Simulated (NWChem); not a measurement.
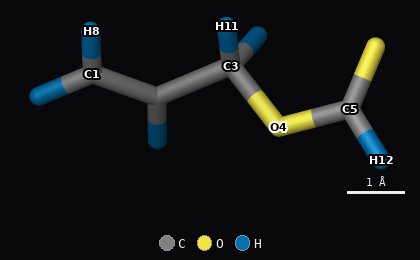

**Figure 1.** The structure (stick view, seen at a tilt; atoms are numbered from 1 in the order of the input). Bond lengths as drawn: C–C 1.32 to 1.48 Å, C–H 1.08 to 1.10 Å and C–O 1.20 to 1.44 Å.

## Energy and gradient calculation, with input and output: C4H6O2 (part 1 of 2)

System: C4H6O2.
Method: B3LYP/6-31G*, RKS (NWChem 7.3.0).

The geometry comes from this level: PBE0-D4/def2-TZVP.

## The input
```
start c4h6o2
title "C4H6O2 B3LYP"
memory total 2200 mb
charge 0

geometry noautosym nocenter noautoz
   load format xyz c4h6o2.xyz
end

basis cartesian
   * library 6-31G*
end

dft
   xc b3lyp
   grid fine
   convergence energy 1e-08
   maxiter 100
   mulliken
   noprint "final vectors analysis"
end

task dft gradient
```

## File c4h6o2.xyz
```
12
C4H6O2 B3LYP
C     -0.503900    -2.051700     0.849700
C      0.282400    -1.227500     0.175100
C     -0.168900     0.079700    -0.365900
O      0.737400     1.093400     0.103300
C      0.520300     2.315900    -0.372300
O     -0.346700     2.627700    -1.135000
H     -0.151000    -3.016100     1.195100
H     -1.533700    -1.793200     1.076200
H      1.313300    -1.500900    -0.035300
H     -0.155300     0.088300    -1.460400
H     -1.183800     0.323600    -0.043700
H      1.267100     3.006000     0.047100
```

Run on 1 thread of Intel Xeon (Granite Rapids), 16 GiB of memory available, shared host.

Launch command:
```bash
nwchem c4h6o2.nw > c4h6o2.out
```

## Log
```
Northwest Computational Chemistry Package (NWChem) 7.3.0
             --------------------------------------------------------

           Job information
           ---------------

    nwchem branch   = 7.3.0
    use scalapack   = T
    input           = c4h6o2.nw
    prefix          = c4h6o2.
    data base       = ./c4h6o2.db
    status          = startup
    nproc           =        1

           Memory information
           ------------------

    heap     =     72089594 doubles =      550.0 Mbytes
    stack    =     72089599 doubles =      550.0 Mbytes
    global   =    144179200 doubles =     1100.0 Mbytes (distinct from heap & stack)
    total    =    288358393 doubles =     2200.0 Mbytes
    verify   = yes
    hardfail = no

           Directory information
           ---------------------

  0 permanent = .
  0 scratch   = .

                                NWChem Input Module
                                -------------------

                                   C4H6O2 B3LYP
                                   ------------

 Scaling coordinates for geometry "geometry" by  1.889725989
 (inverse scale =  0.529177249)

                             Geometry "geometry" -> ""
                             -------------------------

 Output coordinates in angstroms (scale by  1.889725989 to convert to a.u.)

  No.       Tag          Charge          X              Y              Z
 ---- ---------------- ---------- -------------- -------------- --------------
    1 C                    6.0000    -0.50390000    -2.05170000     0.84970000
    2 C                    6.0000     0.28240000    -1.22750000     0.17510000
    3 C                    6.0000    -0.16890000     0.07970000    -0.36590000
    4 O                    8.0000     0.73740000     1.09340000     0.10330000
    5 C                    6.0000     0.52030000     2.31590000    -0.37230000
    6 O                    8.0000    -0.34670000     2.62770000    -1.13500000
    7 H                    1.0000    -0.15100000    -3.01610000     1.19510000
    8 H                    1.0000    -1.53370000    -1.79320000     1.07620000
    9 H                    1.0000     1.31330000    -1.50090000    -0.03530000
   10 H                    1.0000    -0.15530000     0.08830000    -1.46040000
   11 H                    1.0000    -1.18380000     0.32360000    -0.04370000
   12 H                    1.0000     1.26710000     3.00600000     0.04710000

      Atomic Mass
      -----------

      C                 12.000000
      O                 15.994910
      H                  1.007825

 Effective nuclear repulsion energy (a.u.)     221.9571411986

            Nuclear Dipole moment (a.u.)
            ----------------------------
        X                 Y               Z
 ---------------- ---------------- ----------------
     6.5414754821    40.7706492310   -10.8753730643

            XYZ format geometry
            -------------------
    12
 geometry
 C                    -0.50390000    -2.05170000     0.84970000
 C                     0.28240000    -1.22750000     0.17510000
 C                    -0.16890000     0.07970000    -0.36590000
 O                     0.73740000     1.09340000     0.10330000
 C                     0.52030000     2.31590000    -0.37230000
 O                    -0.34670000     2.62770000    -1.13500000
 H                    -0.15100000    -3.01610000     1.19510000
 H                    -1.53370000    -1.79320000     1.07620000
 H                     1.31330000    -1.50090000    -0.03530000
 H                    -0.15530000     0.08830000    -1.46040000
 H                    -1.18380000     0.32360000    -0.04370000
 H                     1.26710000     3.00600000     0.04710000

 ==============================================================================
                                internuclear distances
 ------------------------------------------------------------------------------
       center one      |      center two      | atomic units |  angstroms
 ------------------------------------------------------------------------------
    2 C                |   1 C                |     2.50177  |     1.32388
    3 C                |   2 C                |     2.80618  |     1.48497
    4 O                |   3 C                |     2.71826  |     1.43844
    5 C                |   4 O                |     2.51258  |     1.32960
    6 O                |   5 C                |     2.26027  |     1.19609
    7 H                |   1 C                |     2.04746  |     1.08347
    8 H                |   1 C                |     2.05156  |     1.08564
    9 H                |   2 C                |     2.05431  |     1.08709
   10 H                |   3 C                |     2.06853  |     1.09462
   11 H                |   3 C                |     2.06432  |     1.09239
   12 H                |   5 C                |     2.07857  |     1.09993
 ------------------------------------------------------------------------------
                         number of included internuclear distances:         11
 ==============================================================================

 ==============================================================================
                                 internuclear angles
 ------------------------------------------------------------------------------
        center 1       |       center 2       |       center 3       |  degrees
 ------------------------------------------------------------------------------
    2 C                |   1 C                |   7 H                |   121.54
    2 C                |   1 C                |   8 H                |   121.43
    7 H                |   1 C                |   8 H                |   117.03
    1 C                |   2 C                |   3 C                |   123.59
    1 C                |   2 C                |   9 H                |   120.35
    3 C                |   2 C                |   9 H                |   116.05
    2 C                |   3 C                |   4 O                |   108.06
    2 C                |   3 C                |  10 H                |   111.56
    2 C                |   3 C                |  11 H                |   111.80
    4 O                |   3 C                |  10 H                |   108.23
    4 O                |   3 C                |  11 H                |   109.38
   10 H                |   3 C                |  11 H                |   107.74
    3 C                |   4 O                |   5 C                |   115.37
    4 O                |   5 C                |   6 O                |   125.88
    4 O                |   5 C                |  12 H                |   109.25
    6 O                |   5 C                |  12 H                |   124.87
 ------------------------------------------------------------------------------
                            number of included internuclear angles:         16
 ==============================================================================

 Summary of "ao basis" -> "" (cartesian)
 ------------------------------------------------------------------------------
       Tag                 Description            Shells   Functions and Types
 ---------------- ------------------------------  ------  ---------------------
 *                           6-31G*                   on all atoms

                                 NWChem DFT Module
                                 -----------------

                                   C4H6O2 B3LYP

                      Basis "ao basis" -> "ao basis" (cartesian)
                      -----
  [basis functions not shown]

 Summary of "ao basis" -> "ao basis" (cartesian)
 ------------------------------------------------------------------------------
       Tag                 Description            Shells   Functions and Types
 ---------------- ------------------------------  ------  ---------------------
 C                           6-31G*                  6       15   3s2p1d
 O                           6-31G*                  6       15   3s2p1d
 H                           6-31G*                  2        2   2s

 Summary of "ao basis" -> "ao basis" (cartesian)
 ------------------------------------------------------------------------------
       Tag                 Description            Shells   Functions and Types
 ---------------- ------------------------------  ------  ---------------------
 C                           6-31G*                  6       15   3s2p1d
 O                           6-31G*                  6       15   3s2p1d
 H                           6-31G*                  2        2   2s

  Caching 1-el integrals
  itol2e modified to match energy
  convergence criterion.
  tol_rho modified to match energy
  convergence criterion.

            General Information
            -------------------
          SCF calculation type: DFT
          Wavefunction type:  closed shell.
          No. of atoms     :    12
          No. of electrons :    46
           Alpha electrons :    23
            Beta electrons :    23
          Charge           :     0
          Spin multiplicity:     1
          Use of symmetry is: off; symmetry adaption is: off
          Maximum number of iterations: 100
          AO basis - number of functions:   102
                     number of shells:    48
          Convergence on energy requested:  1.00D-08
          Convergence on density requested:  1.00D-05
          Convergence on gradient requested:  5.00D-04

              XC Information
              --------------
                         B3LYP Method XC Potential
                     Hartree-Fock (Exact) Exchange  0.200
                        Slater Exchange Functional  0.800 local
                    Becke 1988 Exchange Functional  0.720 non-local
              Lee-Yang-Parr Correlation Functional  0.810
                  VWN I RPA Correlation Functional  0.190 local
```

Timing: the NWChem run behind this (12 atoms in its input) took 22 s of wall time on one thread of Intel Xeon 6975P-C (Granite Rapids). The machine was shared, so the time is rough.
